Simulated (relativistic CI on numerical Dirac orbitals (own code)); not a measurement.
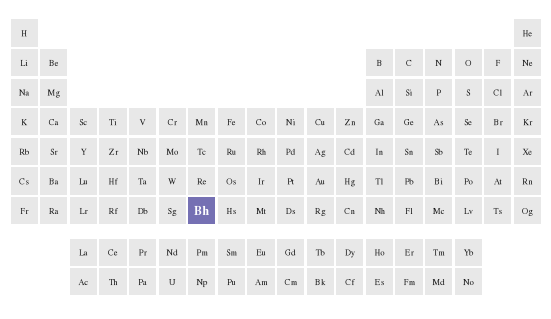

The place of bohrium in the periodic table.

## Run report: Bh⁺, relativistic CI calculation

System: Bh⁺.
Method: Dirac-Coulomb-Breit CI, KLI orbitals optimised for each configuration, model QED (radiative potential, 1s self-energy scaled to tabulated hydrogen-like ionisation energies), numerical settings as typed (relativistic CI on numerical Dirac orbitals, in-house).

### The input
```
atom Bh  Z=107  charge=1  electrons=106
nucleus A=270  rms_radius_fm=5.9733
hamiltonian dirac-coulomb  breit=on  qed=on  c_scale=1
orbitals kli  potential=per-configuration
slater_scale 1
correlation none
mixing on
grid step=0.0125 r_max=161.8
scf mixing=0.4 start=green max_iterations=2 tolerance=2e-08 node_fill=0.05
configurations
  [Rn] 5f14 6d4 7s2
end
```

Launched within a batch (the task file carries these settings):
```bash
python <driver script> task.json out
```

The program writes its results to a structured record and prints no log; tables and figures of this report are taken from that record.

### Outcome

- outcome: not converged
- hardware: 1 CPU thread, shared host

### What went wrong

This input holds a deliberate fault: iterations. The run did not meet its convergence test, so its last values are not results. Caveats: SCF of 1s2 2s2 2p6 3s2 3p6 3d10 4s2 4p6 4d10 4f14 5s2 5p6 5d10 5f14 6s2 6p6 6d4 7s2 did not converge.
